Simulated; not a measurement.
## GaH4Br: nudged elastic band

The run: nudged elastic band of GaH4Br. Method and program: RKS PBE-D4/def2-SVPD.

One setting was made poor on purpose. It belongs to a series of runs on one base structure; here: band between the two ends.

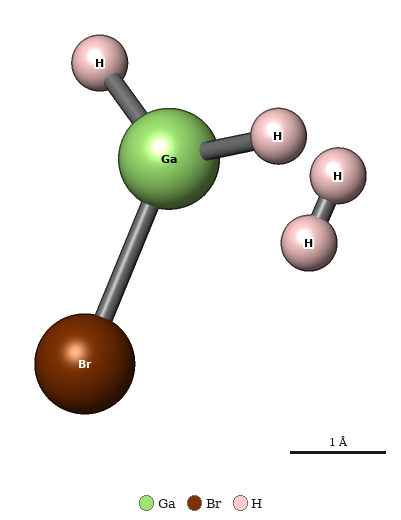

The structure as given in the input (ball-and-stick view, seen at a tilt). Sticks mark near contacts. Bond lengths as drawn: Br–Ga 2.33 Å, Ga–H 1.57 Å and H–H 0.77 Å.

**Input**
```yaml
crystal:
  periodic: [false, false, false]
  atoms:
    - { symbol: Ga, position_ang: [-0.775736, -0.08095, -0.19844] }
    - { symbol: Br, position_ang: [-0.741334, -1.417869, 1.71409] }
    - { symbol: H, position_ang: [-0.522845, -0.847524, -1.540191] }
    - { symbol: H, position_ang: [-1.163298, 1.415234, 0.052782] }
    - { symbol: H, position_ang: [1.601362, 0.240808, 0.299965] }
    - { symbol: H, position_ang: [1.601852, 0.690501, -0.328106] }
basis:
  gaussian: { orbitals: def2-SVPD }
hamiltonian:
  xc: pbe
  dispersion: d4
neb:
  order_check: false
  images: 5
  f_tol: 0.03
  max_iterations: 60
  max_displacement: 0.5
  optimiser: fire
  final_atoms:
    - { symbol: Ga, position_ang: [-0.3559049, 0.34852558, -0.63882948] }
    - { symbol: Br, position_ang: [0.12001079, -1.21540238, 1.7765135] }
    - { symbol: H, position_ang: [-0.67890999, -0.78448428, -1.67270857] }
    - { symbol: H, position_ang: [-1.3170029, 1.4572449, -0.08848512] }
    - { symbol: H, position_ang: [1.01001146, -0.35119428, 0.90620985] }
    - { symbol: H, position_ang: [1.22179653, 0.54551045, -0.28260019] }
  initial_path:
    images:
      - { positions_ang: [[-0.775736, -0.08095, -0.19844], [-0.741334, -1.417869, 1.71409], [-0.522845, -0.847524, -1.540191], [-1.163298, 1.415234, 0.052782], [1.601362, 0.240808, 0.299965], [1.601852, 0.690501, -0.328106]] }
      - { positions_ang: [[-0.71555581, 0.00635001, -0.30524527], [-0.48048884, -1.363257, 1.75161299], [-0.58627779, -0.80820337, -1.61600696], [-1.22252602, 1.44034562, -0.01714385], [1.48284648, 0.11936949, 0.43501478], [1.522003, 0.60559525, -0.2481317]] }
      - { positions_ang: [[-0.65537562, 0.09365003, -0.41205054], [-0.21964368, -1.308645, 1.78913598], [-0.64971059, -0.76888273, -1.69182292], [-1.28175405, 1.46545724, -0.08706969], [1.36433095, -0.00206902, 0.57006457], [1.44215399, 0.5206895, -0.1681574]] }
      - { positions_ang: [[-0.59519544, 0.18095004, -0.51885581], [0.04120148, -1.254033, 1.82665898], [-0.71314338, -0.7295621, -1.76763887], [-1.34098207, 1.49056885, -0.15699554], [1.24581543, -0.12350754, 0.70511435], [1.36230499, 0.43578374, -0.0881831]] }
      - { positions_ang: [[-0.51543192, 0.23680855, -0.55884703], [0.06747125, -1.24115613, 1.80994382], [-0.70173225, -0.74786949, -1.73599544], [-1.33298901, 1.47946087, -0.13415873], [1.1672141, -0.19940312, 0.77214618], [1.31546884, 0.47235931, -0.1529888]] }
      - { positions_ang: [[-0.43566841, 0.29266707, -0.59883825], [0.09374102, -1.22827925, 1.79322866], [-0.69032112, -0.76617689, -1.704352], [-1.32499596, 1.46835288, -0.11132193], [1.08861278, -0.2752987, 0.83917802], [1.26863269, 0.50893488, -0.21779449]] }
      - { positions_ang: [[-0.3559049, 0.34852558, -0.63882948], [0.12001079, -1.21540238, 1.7765135], [-0.67890999, -0.78448428, -1.67270857], [-1.3170029, 1.4572449, -0.08848512], [1.01001146, -0.35119428, 0.90620985], [1.22179653, 0.54551045, -0.28260019]] }
```

Launch command:
```bash
dft run input.yaml --threads 2 --pin off --max-ram 3072MiB --backend cpu --events-out ev --progress --plain --runs-dir out
```

**The program's output**
```
Engine: dft, x86_64-unknown-linux-gnu
Functional definition: PBE
  parameter kappa = 0.804
  parameter beta = 0.06672455060314922
  exchange = pbe_x(kappa = kappa, mu = beta*pi^2/3)
  correlation = pbe_c(beta = beta)
1110 factors; their error is unknown
mean field evaluation 1: about -122454.3199 eV, gradient 3.3e1 eV
mean field evaluation 2: about -122453.3023 eV, gradient 4.7e1 eV
mean field evaluation 4: about -122455.9386 eV, gradient 1.9e0 eV
mean field evaluation 8: about -122455.9510 eV, gradient 9.4e-2 eV
mean field evaluation 16: about -122455.9141 eV, gradient 3.5e-5 eV
mean field -122455.91411826 eV, -4500.1718402462 hartree, gradient 3.5e-5 eV, S^2 0.000000; 0 other end points of the search recorded, 0 dependent functions left out
the calculation of the forces begins
reference -122455.91416691 eV, -4500.1718420340 hartree; 35, 35 occupied and 76, 76 virtual orbitals, 1110 factors
1110 factors; their error is unknown
mean field -122454.87651648 eV, -4500.1337090840 hartree, gradient 3.5e-5 eV, S^2 0.000000; 0 other end points of the search recorded, 0 dependent functions left out
[... from here on the field's lines of each further geometry are left out, up to the last ...]
NEB iter   1: max|band force component| = 1.686e0 eV/Å  barrier→ = 1.2373 eV  barrier← = 0.2011 eV  Δτ_max = 0.0302 Å  (179 SCF iters)
NEB iter   2: max|band force component| = 1.144e0 eV/Å  barrier→ = 1.1711 eV  barrier← = 0.1349 eV  Δτ_max = 0.0453 Å  (140 SCF iters)
NEB iter   3: max|band force component| = 9.135e-1 eV/Å  barrier→ = 1.0792 eV  barrier← = 0.0430 eV  Δτ_max = 0.0159 Å  (141 SCF iters)
NEB iter   4: max|band force component| = 8.228e-1 eV/Å  barrier→ = 1.0692 eV  barrier← = 0.0330 eV  Δτ_max = 0.0303 Å  (142 SCF iters)
NEB iter   5: max|band force component| = 6.110e-1 eV/Å  barrier→ = 1.0549 eV  barrier← = 0.0187 eV  Δτ_max = 0.0108 Å  (141 SCF iters)
NEB iter   6: max|band force component| = 5.148e-1 eV/Å  barrier→ = 1.0513 eV  barrier← = 0.0151 eV  Δτ_max = 0.0206 Å  (142 SCF iters)
NEB iter   7: max|band force component| = 4.839e-1 eV/Å  barrier→ = 1.0458 eV  barrier← = 0.0096 eV  CI = image 5  Δτ_max = 0.0089 Å  (139 SCF iters)
NEB iter   8: max|band force component| = 3.586e-1 eV/Å  barrier→ = 1.0441 eV  barrier← = 0.0079 eV  CI = image 5  Δτ_max = 0.0142 Å  (142 SCF iters)
NEB iter   9: max|band force component| = 4.030e-1 eV/Å  barrier→ = 1.0413 eV  barrier← = 0.0051 eV  CI = image 5  Δτ_max = 0.0071 Å  (141 SCF iters)
NEB iter  10: max|band force component| = 2.888e-1 eV/Å  barrier→ = 1.0403 eV  barrier← = 0.0041 eV  CI = image 5  Δτ_max = 0.0119 Å  (143 SCF iters)
NEB iter  11: max|band force component| = 3.224e-1 eV/Å  barrier→ = 1.0385 eV  barrier← = 0.0024 eV  CI = image 5  Δτ_max = 0.0061 Å  (141 SCF iters)
NEB iter  12: max|band force component| = 2.428e-1 eV/Å  barrier→ = 1.0379 eV  barrier← = 0.0017 eV  CI = image 5  Δτ_max = 0.0100 Å  (142 SCF iters)
NEB iter  13: max|band force component| = 2.777e-1 eV/Å  barrier→ = 1.0367 eV  barrier← = 0.0005 eV  CI = image 5  Δτ_max = 0.0049 Å  (142 SCF iters)
NEB iter  14: max|band force component| = 2.141e-1 eV/Å  barrier→ = 1.0363 eV  barrier← = 0.0001 eV  CI = image 5  Δτ_max = 0.0085 Å  (144 SCF iters)
NEB iter  15: max|band force component| = 2.166e-1 eV/Å  barrier→ = 1.0355 eV  barrier← = -0.0007 eV  CI = image 5  Δτ_max = 0.0042 Å  (141 SCF iters)
NEB iter  16: max|band force component| = 1.870e-1 eV/Å  barrier→ = 1.0352 eV  barrier← = -0.0009 eV  CI = image 5  Δτ_max = 0.0073 Å  (145 SCF iters)
NEB iter  17: max|band force component| = 1.919e-1 eV/Å  barrier→ = 1.0348 eV  barrier← = -0.0014 eV  CI = image 5  Δτ_max = 0.0034 Å  (144 SCF iters)
NEB iter  18: max|band force component| = 1.645e-1 eV/Å  barrier→ = 1.0346 eV  barrier← = -0.0016 eV  CI = image 5  Δτ_max = 0.0063 Å  (145 SCF iters)
NEB iter  19: max|band force component| = 1.568e-1 eV/Å  barrier→ = 1.0343 eV  barrier← = -0.0019 eV  CI = image 5  Δτ_max = 0.0090 Å  (143 SCF iters)
NEB iter  20: max|band force component| = 1.420e-1 eV/Å  barrier→ = 1.0340 eV  barrier← = -0.0022 eV  CI = image 5  Δτ_max = 0.0113 Å  (142 SCF iters)
NEB iter  21: max|band force component| = 1.202e-1 eV/Å  barrier→ = 1.0338 eV  barrier← = -0.0024 eV  CI = image 5  Δτ_max = 0.0130 Å  (141 SCF iters)
NEB iter  22: max|band force component| = 1.416e-1 eV/Å  barrier→ = 1.0337 eV  barrier← = -0.0025 eV  CI = image 5  Δτ_max = 0.0138 Å  (141 SCF iters)
NEB iter  23: max|band force component| = 7.887e-2 eV/Å  barrier→ = 1.0339 eV  barrier← = -0.0023 eV  CI = image 5  Δτ_max = 0.0163 Å  (139 SCF iters)
NEB iter  24: max|band force component| = 1.257e-1 eV/Å  barrier→ = 1.0344 eV  barrier← = -0.0018 eV  CI = image 5  Δτ_max = 0.0027 Å  (141 SCF iters)
NEB iter  25: max|band force component| = 6.054e-2 eV/Å  barrier→ = 1.0344 eV  barrier← = -0.0017 eV  CI = image 5  Δτ_max = 0.0029 Å  (119 SCF iters)
NEB iter  26: max|band force component| = 1.218e-1 eV/Å  barrier→ = 1.0346 eV  barrier← = -0.0016 eV  CI = image 5  Δτ_max = 0.0025 Å  (126 SCF iters)
NEB iter  27: max|band force component| = 5.376e-2 eV/Å  barrier→ = 1.0346 eV  barrier← = -0.0015 eV  CI = image 5  Δτ_max = 0.0026 Å  (109 SCF iters)
NEB iter  28: max|band force component| = 1.134e-1 eV/Å  barrier→ = 1.0347 eV  barrier← = -0.0014 eV  CI = image 5  Δτ_max = 0.0024 Å  (129 SCF iters)
NEB iter  29: max|band force component| = 4.720e-2 eV/Å  barrier→ = 1.0348 eV  barrier← = -0.0014 eV  CI = image 5  Δτ_max = 0.0023 Å  (109 SCF iters)
NEB iter  30: max|band force component| = 1.084e-1 eV/Å  barrier→ = 1.0349 eV  barrier← = -0.0012 eV  CI = image 5  Δτ_max = 0.0023 Å  (127 SCF iters)
NEB iter  31: max|band force component| = 4.103e-2 eV/Å  barrier→ = 1.0350 eV  barrier← = -0.0012 eV  CI = image 5  Δτ_max = 0.0023 Å  (108 SCF iters)
NEB iter  32: max|band force component| = 1.014e-1 eV/Å  barrier→ = 1.0351 eV  barrier← = -0.0011 eV  CI = image 5  Δτ_max = 0.0022 Å  (111 SCF iters)
NEB iter  33: max|band force component| = 3.578e-2 eV/Å  barrier→ = 1.0351 eV  barrier← = -0.0011 eV  CI = image 5  Δτ_max = 0.0020 Å  (109 SCF iters)
NEB iter  34: max|band force component| = 9.615e-2 eV/Å  barrier→ = 1.0352 eV  barrier← = -0.0010 eV  CI = image 5  Δτ_max = 0.0020 Å  (111 SCF iters)
NEB iter  35: max|band force component| = 3.112e-2 eV/Å  barrier→ = 1.0352 eV  barrier← = -0.0009 eV  CI = image 5  Δτ_max = 0.0020 Å  (108 SCF iters)
NEB iter  36: max|band force component| = 9.050e-2 eV/Å  barrier→ = 1.0353 eV  barrier← = -0.0008 eV  CI = image 5  Δτ_max = 0.0005 Å  (110 SCF iters)
NEB iter  37: max|band force component| = 6.858e-2 eV/Å  barrier→ = 1.0353 eV  barrier← = -0.0008 eV  CI = image 5  Δτ_max = 0.0008 Å  (91 SCF iters)
NEB iter  38: max|band force component| = 3.134e-2 eV/Å  barrier→ = 1.0353 eV  barrier← = -0.0008 eV  CI = image 5  Δτ_max = 0.0010 Å  (91 SCF iters)
NEB iter  39: max|band force component| = 3.157e-2 eV/Å  barrier→ = 1.0354 eV  barrier← = -0.0008 eV  CI = image 5  Δτ_max = 0.0002 Å  (95 SCF iters)
the calculation of the forces begins
reference -122455.04162298 eV, -4500.1397766360 hartree; 35, 35 occupied and 76, 76 virtual orbitals, 1110 factors
1110 factors; their error is unknown
mean field -122454.87589556 eV, -4500.1336862656 hartree, gradient 2.1e-5 eV, S^2 0.000000; 1 other end points of the search recorded, 0 dependent functions left out
the calculation of the forces begins
reference -122454.87594420 eV, -4500.1336880533 hartree; 35, 35 occupied and 76, 76 virtual orbitals, 1110 factors
NEB iter  40: max|band force component| = 2.700e-2 eV/Å  barrier→ = 1.0354 eV  barrier← = -0.0008 eV  CI = image 5  Δτ_max = 0.0000 Å  (218 SCF iters)
```

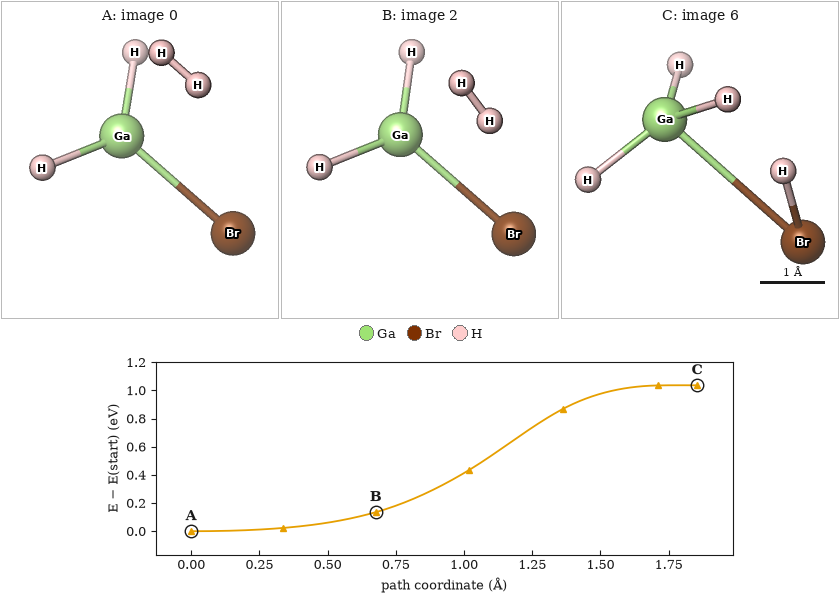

Images of the last band (counted from 0; ball-and-stick, seen at a tilt) above the energy along the path; the line is a cubic interpolation that uses the forces. No image lies above both ends; the end is 1.036 eV above the start. The path is 1.85 Å long. The band converged in 40 iterations.

```
Total energy: -122454.97834779 eV, -4500.1374513158 hartree
Atom 0 at    -0.378464     0.316090    -0.602857 Å, force    -0.004204    -0.008034     0.010345 eV/Å
Atom 1 at     0.116084    -1.196095     1.749187 Å, force    -0.002702     0.006452    -0.012846 eV/Å
Atom 2 at    -0.654828    -0.796677    -1.665356 Å, force     0.008959    -0.005359     0.005472 eV/Å
Atom 3 at    -1.297681     1.462335    -0.069521 Å, force     0.007354     0.001869     0.006981 eV/Å
Atom 4 at     0.995699    -0.293657     0.820139 Å, force    -0.008417     0.015972    -0.026340 eV/Å
Atom 5 at     1.219192     0.508204    -0.231493 Å, force    -0.000991    -0.010900     0.016387 eV/Å
Dipole moment:     0.030654     0.118492    -0.156235 e Å
this run last wrote the band of iteration 40 to [file]
```

**The last band as extended XYZ (Å, eV, eV/Å)**
```
6
Properties=species:S:1:pos:R:3:forces:R:3 image=0 energy=-122456.01368
Ga   -0.7757   -0.0809   -0.1984    0.0078   0.0070  -0.0064
Br   -0.7413   -1.4179    1.7141   -0.0036  -0.0024   0.0021
H    -0.5228   -0.8475   -1.5402   -0.0056   0.0070   0.0097
H    -1.1633    1.4152    0.0528   -0.0008  -0.0127  -0.0040
H     1.6014    0.2408    0.3000    0.0009  -0.0053   0.0074
H     1.6019    0.6905   -0.3281    0.0012   0.0064  -0.0088
6
Properties=species:S:1:pos:R:3:forces:R:3 image=1 energy=-122455.99021
Ga   -0.7372   -0.0433   -0.2366   -0.0214  -0.0211   0.0227
Br   -0.5278   -1.3479    1.7006   -0.1049  -0.0352   0.0056
H    -0.5499   -0.8129   -1.5875    0.0174  -0.0166   0.0260
H    -1.1890    1.4372   -0.0002    0.0152  -0.0107   0.0271
H     1.4479    0.1541    0.3706    0.0598   0.0542  -0.0542
H     1.5560    0.6129   -0.2468    0.0339   0.0293  -0.0273
6
Properties=species:S:1:pos:R:3:forces:R:3 image=2 energy=-122455.87833
Ga   -0.6675    0.0044   -0.2763   -0.1496  -0.1393   0.1394
Br   -0.3269   -1.2851    1.6942   -0.3122  -0.0931   0.0024
H    -0.5464   -0.7879   -1.6228    0.0439  -0.0095   0.0605
H    -1.1882    1.4622   -0.0337    0.0509  -0.0323   0.0388
H     1.2874    0.0683    0.4250    0.2135   0.1609  -0.1438
H     1.4416    0.5383   -0.1863    0.1534   0.1133  -0.0973
6
Properties=species:S:1:pos:R:3:forces:R:3 image=3 energy=-122455.58046
Ga   -0.5747    0.0880   -0.3579   -0.3827  -0.4223   0.4466
Br   -0.1295   -1.2285    1.6947   -0.5300  -0.1106  -0.0614
H    -0.5689   -0.7906   -1.6513    0.1314   0.0265   0.0488
H    -1.2161    1.4797   -0.0479    0.1389   0.0009   0.0245
H     1.1580   -0.0236    0.5013    0.3700   0.4274  -0.4588
H     1.3312    0.4752   -0.1388    0.2724   0.0781   0.0003
6
Properties=species:S:1:pos:R:3:forces:R:3 image=4 energy=-122455.14633
Ga   -0.4669    0.2070   -0.4837   -0.2721  -0.3380   0.3714
Br    0.0254   -1.1960    1.7122   -0.2860  -0.0001  -0.1194
H    -0.6096   -0.8000   -1.6634    0.1398  -0.0095   0.0063
H    -1.2584    1.4780   -0.0546    0.1227   0.0509   0.0434
H     1.0555   -0.1430    0.6299    0.1859   0.4686  -0.5926
H     1.2540    0.4542   -0.1403    0.1096  -0.1720   0.2908
6
Properties=species:S:1:pos:R:3:forces:R:3 image=5 energy=-122454.97830
Ga   -0.3785    0.3161   -0.6029   -0.0042  -0.0080   0.0103
Br    0.1161   -1.1961    1.7492   -0.0027   0.0065  -0.0128
H    -0.6548   -0.7967   -1.6654    0.0090  -0.0054   0.0055
H    -1.2977    1.4623   -0.0695    0.0074   0.0019   0.0070
H     0.9957   -0.2937    0.8201   -0.0084   0.0160  -0.0263
H     1.2192    0.5082   -0.2315   -0.0010  -0.0109   0.0164
6
Properties=species:S:1:pos:R:3:forces:R:3 image=6 energy=-122454.97751
Ga   -0.3559    0.3485   -0.6388    0.0102   0.0011  -0.0039
Br    0.1200   -1.2154    1.7765    0.0070   0.0115  -0.0159
H    -0.6789   -0.7845   -1.6727    0.0018   0.0080   0.0129
H    -1.3170    1.4572   -0.0885    0.0055  -0.0086  -0.0019
H     1.0100   -0.3512    0.9062   -0.0071  -0.0114   0.0143
H     1.2218    0.5455   -0.2826   -0.0175  -0.0007  -0.0055
```

**Summary**

| quantity | value |
| --- | --- |
| outcome | converged |
| highest image above the start | 1.035 eV |
| highest image above the end | −0.001 eV |
| hardware | 2 threads of Intel Xeon @ 2.90GHz (Ice Lake), 16 GiB of memory available, shared host |
| wall time | 4.9 min (CPU time 9.4 min) |
| peak memory | 0.18 GiB |

A deliberately poor setting: step length. Whether the highest image is a saddle point, and of what order, was not checked.
